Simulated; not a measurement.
System: CsCoS₂, space group Immm, 8 atoms in the cell, a structure borrowed from another compound.

```xyz
8
Lattice="0.0000 0.0000 5.4848 7.2153 0.0000 0.0000 3.6076 6.0313 -2.7424" Properties=species:S:1:pos:R:3 pbc="T T T"
S     1.7605    0.0000    0.0000
S     5.4548    0.0000    0.0000
Cs    7.2153    3.9686    0.0000
Cs    3.6076    2.0627    2.7424
Co    0.0000    0.0000    1.3273
Co    0.0000    0.0000    4.1575
S     7.2153    1.8214    2.7424
S     3.6076    4.2098    0.0000
```

Computed with an electronic-structure code: DFT with r2SCAN, PAW plane waves, Ueff = 3.93 eV on Co d, spin-polarised, 4×4×4 k mesh, 500 eV cutoff, Fermi-Dirac smearing of 0.1 eV.

What will the density of states look like?

It is a metal. The density of states at the Fermi level isn't well fixed here: it changes fast, and within 0.3 eV it runs from 1.1 to 6.4 per eV and cell. The two spin channels differ: the cell has a net moment of 6.6 μB, with spin up in the majority. Over the range shown, the centre of the Co 3d weight lies 3.0 eV below the Fermi level, and about 70 % of the shell is filled. The centres of the two spins are 5.3 eV apart (the exchange splitting).

This magnetic state lies 8 meV an atom above the lowest one found. The structure was built from a prototype or by substitution, so it need not be a known phase.

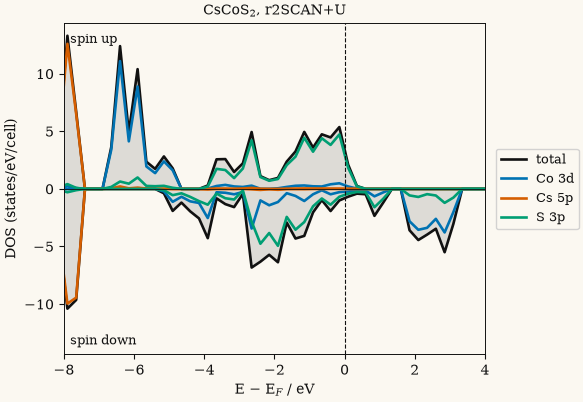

Density of states. Energies are counted from the Fermi level. The partial curves are projected on Löwdin-orthogonalised atomic shells. Spin-down states are drawn negative.

Cost: the run behind this (8 atoms in its input) needed 3.9 min of wall time on one thread (processor not recorded). The program was a development build.
